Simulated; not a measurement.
CH8OSSi2: several calculations on one system

**1. Relaxation**

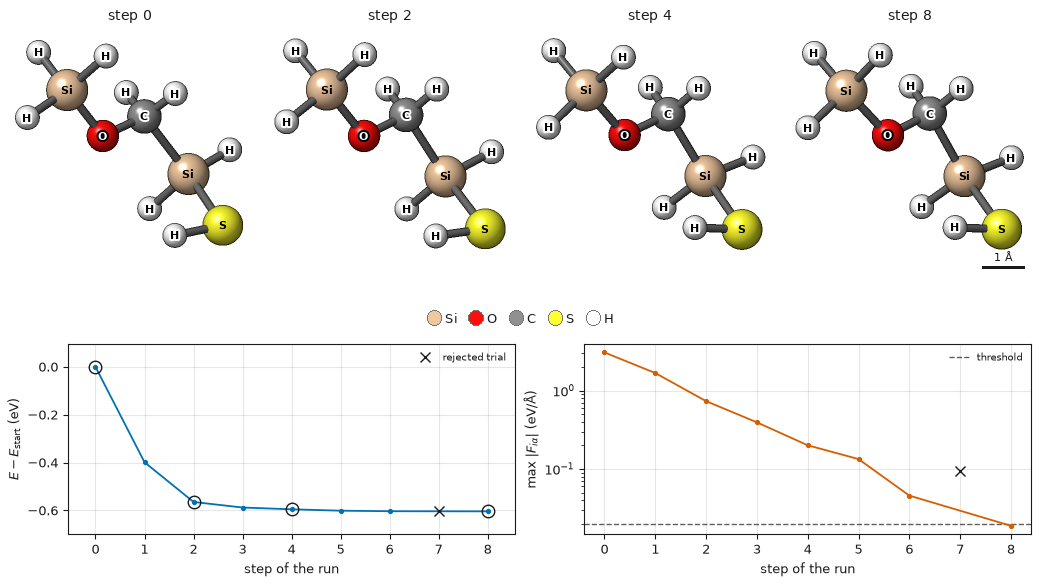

Frames of a relaxation of CH₈OSSi₂, marked on the history of the run. Style: ball-and-stick. Shown from a free direction.

The run was meant to prepare an end point of a later path (hydrogen shift) calculation, from a guessed geometry; whether the relaxed structure still is that end point isn't judged here.

Method: RKS revPBE/cc-pVDZ. Set-up: no spin polarisation; force threshold 0.02 eV/Å; at most 50 steps.

> What happens along the run?

An H atom moves most after the best rigid fit: 0.26 Å. Largest moves by element: H 0.26 Å, C 0.16 Å, O 0.13 Å, Si 0.11 Å, S 0.10 Å. Near-neighbour distances that change, for instance: O–Si 1.609 → 1.719 Å, H–Si 1.405 → 1.510 Å, H–Si 1.450 → 1.514 Å, S–Si 2.120 → 2.183 Å. Bond angles that change, for instance: O–C–Si 116.0° → 106.9°, Si–C–H 103.0° → 110.1°, Si–S–H 98.3° → 92.0°. Over 7 accepted moves (8 points after the start) the energy falls by 0.604 eV. Largest force component: 3.1 eV/Å at the start, 0.019 eV/Å at the end. The line search rejected the trial step at point 7 of the run, counted from 0. The run took 24 s on 2 threads of Intel(R) Xeon(R) Platinum 8488C (Sapphire Rapids), on a shared host, peak memory 0.2 GiB. From step 0 to 2: an H atom moves most (0.12 Å), energy −0.564 eV. From step 2 to 4: an H atom moves most (0.22 Å), energy −0.031 eV. From step 4 to 8: the O atom moves most (0.12 Å), energy −0.009 eV.

**2. Relaxation**

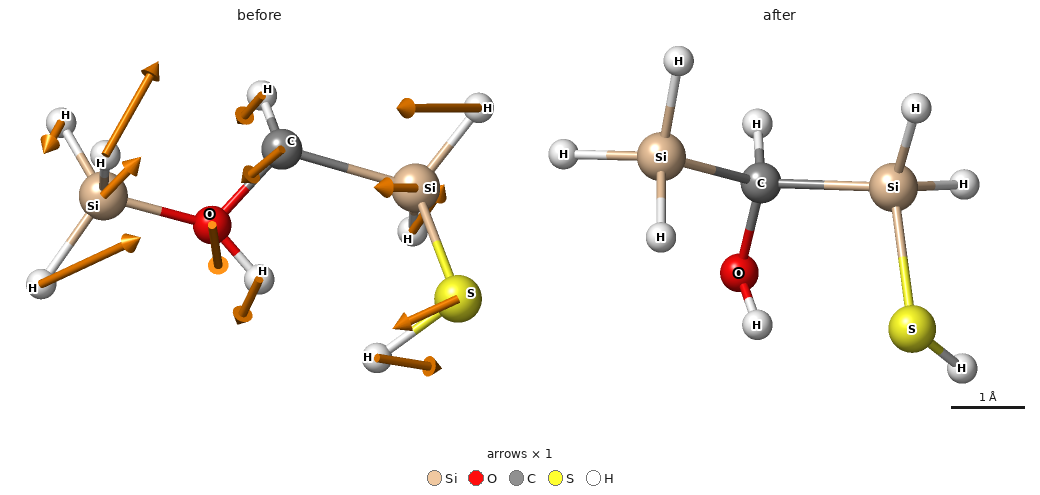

The structure of CH₈OSSi₂ before (left) and after (right) a relaxation, at one scale. The orange arrows give the displacements, at their true length.

Style: ball-and-stick. Shown at a tilt.

The run was meant to prepare an end point of a later path (hydrogen shift) calculation, from a guessed geometry; whether the relaxed structure still is that end point isn't judged here.

Level of theory: RKS revPBE/cc-pVDZ.

The input:
```yaml
crystal:
  periodic: [false, false, false]
  atoms:
    - { symbol: Si, position_ang: [-2.2368, 0.0851, -0.5649] }
    - { symbol: O, position_ang: [-0.8555, -0.0671, 0.2464] }
    - { symbol: C, position_ang: [0.324, -0.2437, -0.5198] }
    - { symbol: Si, position_ang: [2.0107, -0.3936, 0.5071] }
    - { symbol: S, position_ang: [2.1456, 1.3362, 1.7257] }
    - { symbol: H, position_ang: [-2.5171, -1.0544, -1.4172] }
    - { symbol: H, position_ang: [-2.1502, 1.3235, -1.4482] }
    - { symbol: H, position_ang: [-3.3554, 0.3173, 0.3845] }
    - { symbol: H, position_ang: [-0.40419, 0.18377, 1.09108] }
    - { symbol: H, position_ang: [0.2707, -1.1537, -1.0901] }
    - { symbol: H, position_ang: [3.1116, -0.5068, -0.3582] }
    - { symbol: H, position_ang: [1.9011, -1.5897, 1.4108] }
    - { symbol: H, position_ang: [0.8767, 1.2889, 2.2827] }
basis:
  gaussian: { orbitals: cc-pVDZ }
hamiltonian:
  xc: revpbe
relax:
  f_tol: 0.02
  max_steps: 50
output:
  orbitals: {}
```

Launched with:
```bash
dft run input.yaml --threads 2 --pin off --max-ram 3072MiB --backend cpu --events-out ev --progress --plain --runs-dir out
```

### Describe what moved and what it gained.

After 27 accepted moves (30 points after the start) the energy has fallen by 437.0 kJ/mol. Largest force component: 5.3 eV/Å at the start, 0.02 eV/Å at the end. The line search rejected the trial steps at points 13, 17, 26 of the run, counted from 0. The largest move after the best rigid fit is that of H8, 1.94 Å. By element the largest moves are H 1.94 Å, O 1.52 Å, S 1.01 Å, C 0.96 Å, Si 0.79 Å. Near-neighbour distances that change, for instance: Si1–O2 1.609 → 2.794 Å, Si1–Si4 4.407 → 3.296 Å, Si1–C3 2.582 → 1.937 Å, Si4–H11 1.405 → 1.510 Å. New bonds form, among them: Si1–C3 (2.58 → 1.94 Å). Bonds break, among them: Si1–O2 (1.61 → 2.79 Å). Among the angles between lasting bonds that change: C3–O2–H9 96.5° → 104.9°, O2–C3–Si4 116.0° → 108.9°, Si4–S5–H13 98.3° → 93.6°. Among other motions, groups turn about Si4–S5 by about 55°, O2–C3 by about 35°. Cost: 77 s on 2 threads of Intel(R) Xeon(R) Platinum 8488C (Sapphire Rapids), with other jobs on the host, peak memory 0.2 GiB.

**3. Path**

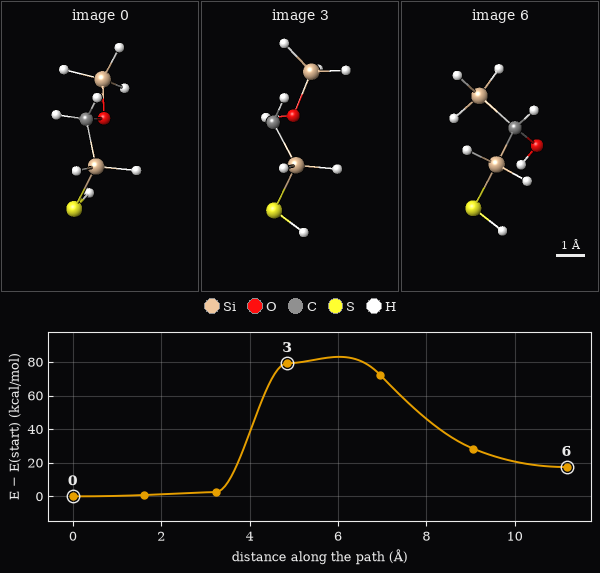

NEB run on CH8OSSi2. Images are numbered from 0 (start) to 6 (end). Style: ball-and-stick. Shown from a free direction.

These are results of RKS revPBE/cc-pVDZ, not measurements. Set-up: 5 movable images; climbing image; force threshold 0.05 eV/Å; iteration limit 60; starting path through a guess of the saddle point.

Q: Read off the barrier and say what moves.

A: Breaking: C–H (1.12 → 1.96 Å), O–Si (1.72 → 2.79 Å). Forming: H–O (2.13 → 0.98 Å), C–Si (2.75 → 1.94 Å). The energy climbs by 79.3 kcal/mol to image 3 and then falls by 61.8 kcal/mol, so the end point sits at +17.5 kcal/mol. The band converged in 37 iterations. The largest component of the band force went from 26 to 0.035 eV/Å. The climbing image converged on the top of the path. Its vibrational analysis gives one imaginary mode (639i cm⁻¹), as a transition state must have.
